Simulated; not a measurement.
Input

```
crystal:
  lattice:
    - [3.2996885625, 0.0, 0.0]
    - [-1.6498442813, 2.8576141197, 0.0]
    - [0.0, 0.0, 19.437482632]
  atoms:
    - { symbol: Zr, position: [0.0, 0.0, 0.3137389766] }
    - { symbol: Zr, position: [0.6666666667, 0.3333333333, 0.6993486885] }
    - { symbol: Ge, position: [0.0, 0.0, 0.0047322952] }
    - { symbol: Cl, position: [0.0, 0.0, 0.610379942] }
    - { symbol: Cl, position: [0.6666666667, 0.3333333333, 0.4027020218] }
    - { symbol: Cl, position: [0.6666666667, 0.3333333333, 0.2249630687] }
    - { symbol: Cl, position: [0.0, 0.0, 0.7881360071] }
basis:
  ecutwfc: 420
kpoints:
  mp_grid: { grid: [12, 12, 2] }
hamiltonian:
  xc: pbe
scf:
  occupations: { method: gaussian, width: 0.1 }
output:
  forces: true
  stress: true
  eigenvalues: true
  write_density: true
  write_potential: true
  elf: true
  volumetric_format: npy
relax:
  adjacent_minimum: "off"
  f_tol: 0.01
  max_steps: 30
  cell: { stress_tol: 0.1, fix: [volume] }
```

Run with:

```sh
dft run input.yaml --threads 1 --pin off --max-ram 2560MiB --backend cpu --events-out ev --progress --plain --runs-dir out
```

Below, planes, directions and counts refer to the conventional cell (a = 3.33 Å, b = 3.33 Å, c = 19.08 Å, α = 90.00°, β = 90.00°, γ = 120.00°).

The fields are those of the relaxed geometry.

Space group P3m1; a cell that goes back to a database of computed crystals (as listed there, or changed since), not necessarily the ambient phase; a generated structure, not necessarily the stable one; changed on purpose from its base cell (volume × 0.97, shape and atoms relaxed).

The calculation used DFT PBE, scalar-relativistic, plane waves, PAW.

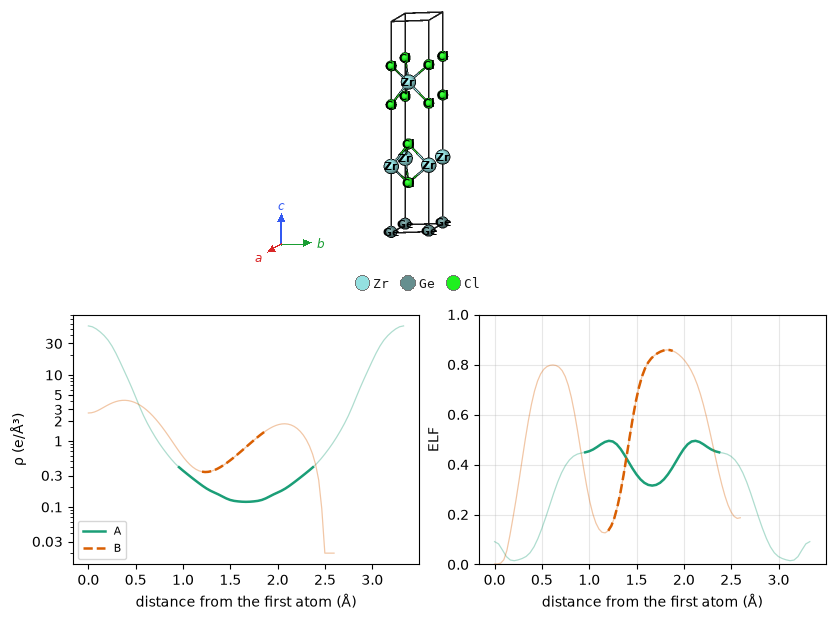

Zr2GeCl4. Valence charge density (pseudo) and electron localisation function along straight lines between neighbouring atoms. Thin, pale parts lie inside the atomic spheres. The structure is drawn too.

Core electrons are frozen (PAW), and the valence fields are smoothed inside the atomic spheres.

Which curve belongs to which contact (Ge–Ge and Zr–Cl)? The first atom named is at distance zero.

Curve A: Ge–Ge (3.33 Å): ρ at the midpoint is about 0.12 e/Å³; the ELF is about 0.30 at the midpoint. Curve B: Zr–Cl (2.60 Å): ρ is about 0.35 e/Å³ halfway; the ELF peaks at about 0.85 in the valence shell of Cl, 0.8 Å from its nucleus, and is about 0.25 at the midpoint: no shared electron pair shows on this line.

The PBE fixed-volume relaxation behind this (7 atoms in its input) took 3.2 min on one thread of Arm Neoverse V1, with a peak memory of 0.54 GiB. The host was shared with other jobs. The program was a development build.
